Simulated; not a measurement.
# Electrostatic potential of three layers of 2H-GdCl₂

Three layers of 2H-GdCl₂ between vacuum on both sides (PBE-D4, 12 × 12 k-points in the plane). The curve is the electrostatic potential energy of an electron, averaged over planes parallel to the surface; zero is the Fermi level.

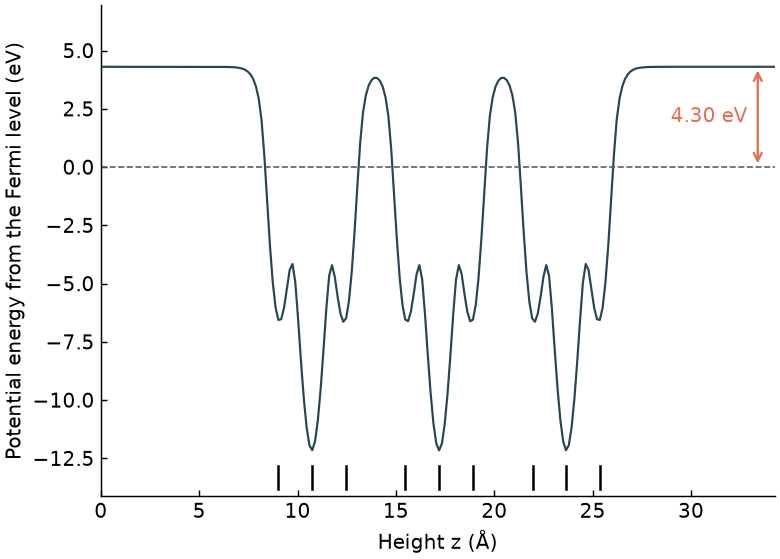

Away from the layers the potential is flat, and its height above the Fermi level is the work function: 4.30 eV on both faces. The ticks at the foot mark the nine atomic layers, 16.4 Å from the first to the last. Near the atoms the curve depends on how their cores are smoothed; only its flat parts count here. Whether such a sheet can be made isn't tested here.

Values given without a source come from calculations.

Measured cost: 63 s on 4 threads of Intel Xeon Platinum 8559C (Emerald Rapids), shared host (SCF, bands and DOS, PBE-D4, spin-polarised, GdCl2, 9 atoms, k-mesh 12×12×1, cutoff 420 eV).
